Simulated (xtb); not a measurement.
## Frequency calculation, with input and output: C3H11BiSi (part 1 of 2)

The run: frequency calculation of C3H11BiSi (BiH2(SiMe3)), SMILES [H][Bi]([H])[Si](C)(C)C. Method and program: GFN2-xTB (xtb 6.7.1).

The geometry was optimised with GFN2-xTB.

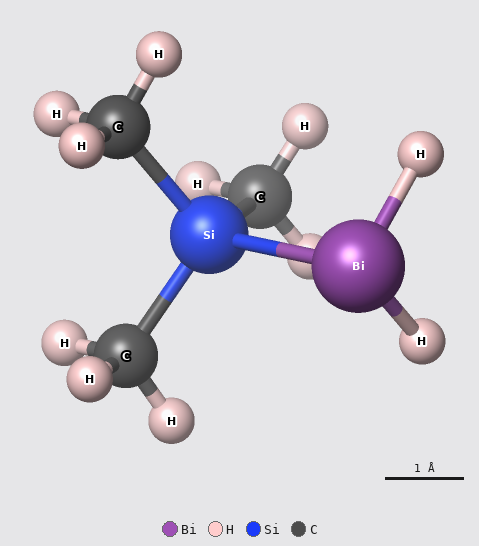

*The input geometry (ball-and-stick view, seen at a tilt). Sticks mark near contacts.*

Input file (coord):
```
$coord
      2.214116511179      3.752372473886      2.849366845233  bi
      4.756875292692      3.596432274082      0.648365033359  h
      0.652673608923      5.915598660529      0.796009335476  h
      0.044125105010      0.059394092097      0.360030621264  si
      1.684237305834     -3.106860926975      0.998228928072  c
     -3.416095710008     -0.353322093521      1.351040795540  c
      0.086776223643      0.594659016897     -3.210587993955  c
      0.792022013353     -4.631340786233     -0.045202248901  h
      1.618796090138     -3.608942261027      2.988450688006  h
      3.659454640338     -3.052739170765      0.442725036477  h
     -3.586832465368     -0.797747883511      3.348726973666  h
     -4.504748033144      1.352136836692      1.005447681868  h
     -4.311013310848     -1.876913781501      0.308800146025  h
     -0.897582114675      2.327367797828     -3.702521498718  h
      2.011915815844      0.772992471278     -3.899903392435  h
     -0.804720972911     -0.943048925233     -4.238958053716  h
$end
```

File .CHRG:
```
0
```

File .UHF:
```
0
```

File detailed.inp:
```
$hess
   step=0.05
$end
```

Run on 1 thread of Intel Xeon @ 2.50GHz (Skylake/Cascade Lake), 189 GiB of memory available, shared host.

Command:
```bash
xtb --gfn 2 --input detailed.inp --hess -P 1 -- coord | tee run.log
```

Log:
```
* xtb version 6.7.1
   ID    Z sym.   atoms
    1   83 bi     1
    2    1 h      2, 3, 8-16
    3   14 si     4
    4    6 c      5-7

           -------------------------------------------------
          |                Calculation Setup                |
           -------------------------------------------------

          program call               : xtb --gfn 2 --input detailed.inp --hess -P 1 -- coord
          coordinate file            : coord
          omp threads                :                     1

           -------------------------------------------------
          |                 G F N 2 - x T B                 |
           -------------------------------------------------

      * Hamiltonian:
        H0-scaling (s, p, d)           1.850000    2.230000    2.230000
        zeta-weighting                 0.500000
      * Dispersion:
        s8                             2.700000
        a1                             0.520000
        a2                             5.000000
        s9                             5.000000
      * Repulsion:
        kExp                           1.500000    1.000000
        rExp                           1.000000
      * Coulomb:
        alpha                          2.000000
        third order                    shell-resolved
        anisotropic                    true
        a3                             3.000000
        a5                             4.000000
        cn-shift                       1.200000
        cn-exp                         4.000000
        max-rad                        5.000000

          ...................................................
          :                      SETUP                      :
          :.................................................:
          :  # basis functions                  37          :
          :  # atomic orbitals                  36          :
          :  # shells                           22          :
          :  # electrons                        32          :
          :  max. iterations                   250          :
          :  Hamiltonian                  GFN2-xTB          :
          :  restarted?                      false          :
          :  GBSA solvation                  false          :
          :  PC potential                    false          :
          :  electronic temp.          300.0000000     K    :
          :  accuracy                    1.0000000          :
          :  -> integral cutoff          0.2500000E+02      :
          :  -> integral neglect         0.1000000E-07      :
          :  -> SCF convergence          0.1000000E-05 Eh   :
          :  -> wf. convergence          0.1000000E-03 e    :
          :  Broyden damping             0.4000000          :
          :  net charge                          0          :
          :  unpaired electrons                  0          :
          ...................................................

 iter      E             dE          RMSdq      gap      omega  full diag
   1    -16.1590460 -0.161590E+02  0.540E+00    5.99       0.0  T
   2    -16.2510196 -0.919736E-01  0.332E+00    4.58       1.0  T
   3    -16.3022462 -0.512266E-01  0.166E+00    5.42       1.0  T
   4    -16.3063993 -0.415308E-02  0.793E-01    5.07       1.0  T
   5    -16.3089317 -0.253238E-02  0.408E-01    5.21       1.0  T
   6    -16.3090636 -0.131925E-03  0.233E-01    5.18       1.0  T
   7    -16.3090887 -0.251317E-04  0.740E-02    5.15       1.0  T
   8    -16.3090898 -0.110112E-05  0.217E-02    5.15       1.2  T
   9    -16.3090896  0.181236E-06  0.145E-02    5.15       1.7  T
  10    -16.3090900 -0.360959E-06  0.595E-03    5.15       4.2  T
  11    -16.3090900 -0.118037E-08  0.345E-03    5.15       7.2  T
  12    -16.3090900 -0.174864E-07  0.867E-04    5.15      28.8  T
  13    -16.3090900 -0.221732E-09  0.424E-04    5.15      58.9  T

   *** convergence criteria satisfied after 13 iterations ***

         #    Occupation            Energy/Eh            Energy/eV
      -------------------------------------------------------------
         1        2.0000           -0.8222441             -22.3744
       ...           ...                  ...                  ...
        10        2.0000           -0.4521165             -12.3027
        11        2.0000           -0.4504530             -12.2575
        12        2.0000           -0.4166743             -11.3383
        13        2.0000           -0.3971154             -10.8061
        14        2.0000           -0.3909375             -10.6379
        15        2.0000           -0.3882638             -10.5652
        16        2.0000           -0.3365059              -9.1568 (HOMO)
        17                         -0.1473537              -4.0097 (LUMO)
        18                         -0.1436961              -3.9102
        19                         -0.1210732              -3.2946
        20                         -0.0827294              -2.2512
        21                         -0.0348880              -0.9494
       ...                                ...                  ...
        36                          0.4883685              13.2892
      -------------------------------------------------------------
                  HL-Gap            0.1891521 Eh            5.1471 eV
             Fermi-level           -0.2419298 Eh           -6.5832 eV

 SCC (total)                   0 d,  0 h,  0 min,  0.020 sec
 SCC setup                      ...        0 min,  0.000 sec (  0.884%)
 Dispersion                     ...        0 min,  0.000 sec (  1.224%)
 classical contributions        ...        0 min,  0.000 sec (  0.206%)
 integral evaluation            ...        0 min,  0.002 sec ( 11.077%)
 iterations                     ...        0 min,  0.011 sec ( 52.331%)
 molecular gradient             ...        0 min,  0.007 sec ( 33.053%)
 printout                       ...        0 min,  0.000 sec (  1.089%)

         :::::::::::::::::::::::::::::::::::::::::::::::::::::
         ::                     SUMMARY                     ::
         :::::::::::::::::::::::::::::::::::::::::::::::::::::
         :: total energy             -16.111966920925 Eh    ::
         :: gradient norm              0.000036653530 Eh/a0 ::
         :: HOMO-LUMO gap              5.147091707951 eV    ::
         ::.................................................::
         :: SCC energy               -16.309028565520 Eh    ::
         :: -> isotropic ES            0.022463301853 Eh    ::
         :: -> anisotropic ES          0.005121926999 Eh    ::
         :: -> anisotropic XC          0.007669344186 Eh    ::
         :: -> dispersion             -0.011925410282 Eh    ::
         :: repulsion energy           0.197061644595 Eh    ::
         :: add. restraining           0.000000000000 Eh    ::
         :: total charge              -0.000000000000 e     ::
         :::::::::::::::::::::::::::::::::::::::::::::::::::::

           -------------------------------------------------
          |                Numerical Hessian                |
           -------------------------------------------------
step length          :   0.05000
SCC accuracy         :   0.30000
Hessian scale factor :   1.00000
frozen atoms in %    :   0.00000    0
RMS gradient         :   0.00004
estimated CPU  time      0.03 min

writing file <hessian>.

 projected vibrational frequencies (cm⁻¹)
eigval :       -0.00    -0.00    -0.00    -0.00     0.00     0.00
eigval :       54.42    85.52    92.80    97.48   112.48   118.93
eigval :      151.45   176.27   177.35   313.58   515.25   523.83
eigval :      655.83   720.07   729.69   770.48   795.75   796.79
eigval :      821.59   841.32   844.13   862.56  1367.00  1370.74
eigval :     1375.17  1478.20  1482.73  1490.52  1492.99  1496.24
eigval :     1496.64  1717.58  1750.05  3030.99  3033.70  3037.84
eigval :     3039.73  3040.89  3042.50  3045.55  3046.51  3048.08
           -------------------------------------------------
          |                Property Printout                |
           -------------------------------------------------

    * Orbital Energies and Occupations

         #    Occupation            Energy/Eh            Energy/eV
      -------------------------------------------------------------
         1        2.0000           -0.8222424             -22.3744
       ...           ...                  ...                  ...
         4        2.0000           -0.5612366             -15.2720
         5        2.0000           -0.5271753             -14.3452
         6        2.0000           -0.4634182             -12.6103
         7        2.0000           -0.4620754             -12.5737
         8        2.0000           -0.4596244             -12.5070
         9        2.0000           -0.4552461             -12.3879
        10        2.0000           -0.4521167             -12.3027
        11        2.0000           -0.4504531             -12.2575
        12        2.0000           -0.4166740             -11.3383
        13        2.0000           -0.3971155             -10.8061
        14        2.0000           -0.3909388             -10.6380
        15        2.0000           -0.3882647             -10.5652
        16        2.0000           -0.3365065              -9.1568 (HOMO)
        17                         -0.1473567              -4.0098 (LUMO)
        18                         -0.1436987              -3.9102
        19                         -0.1210760              -3.2946
        20                         -0.0827299              -2.2512
        21                         -0.0348894              -0.9494
        22                          0.0032381               0.0881
        23                          0.0075621               0.2058
        24                          0.0865956               2.3564
        25                          0.2034243               5.5355
        26                          0.2038796               5.5478
        27                          0.2111101               5.7446
       ...                                ...                  ...
        36                          0.4883660              13.2891
      -------------------------------------------------------------
                  HL-Gap            0.1891499 Eh            5.1470 eV
             Fermi-level           -0.2419316 Eh           -6.5833 eV

     #   Z          covCN         q      C6AA      α(0)
     1  83 bi       2.818     0.251   444.855    40.083
     2   1 h        0.940    -0.160     8.203     4.478
     3   1 h        0.940    -0.160     8.188     4.473
     4  14 si       3.554     0.421   100.959    19.349
     5   6 c        3.647    -0.211    25.064     7.194
     6   6 c        3.647    -0.211    25.067     7.194
     7   6 c        3.648    -0.207    24.983     7.181
     8   1 h        0.925     0.031     2.569     2.507
     9   1 h        0.925     0.023     2.686     2.563
    10   1 h        0.925     0.028     2.622     2.532
    11   1 h        0.925     0.023     2.689     2.564
    12   1 h        0.925     0.027     2.630     2.536
    13   1 h        0.925     0.031     2.575     2.509
    14   1 h        0.925     0.036     2.496     2.471
    15   1 h        0.925     0.037     2.493     2.469
    16   1 h        0.925     0.040     2.443     2.444

 Mol. C6AA /au·bohr⁶  :       4341.094254
 Mol. C8AA /au·bohr⁸  :     231097.978586
 Mol. α(0) /au        :        112.548102

Wiberg/Mayer (AO) data.
largest (>0.10) Wiberg bond orders for each atom

 ---------------------------------------------------------------------------
     #   Z sym  total        # sym  WBO       # sym  WBO       # sym  WBO
```
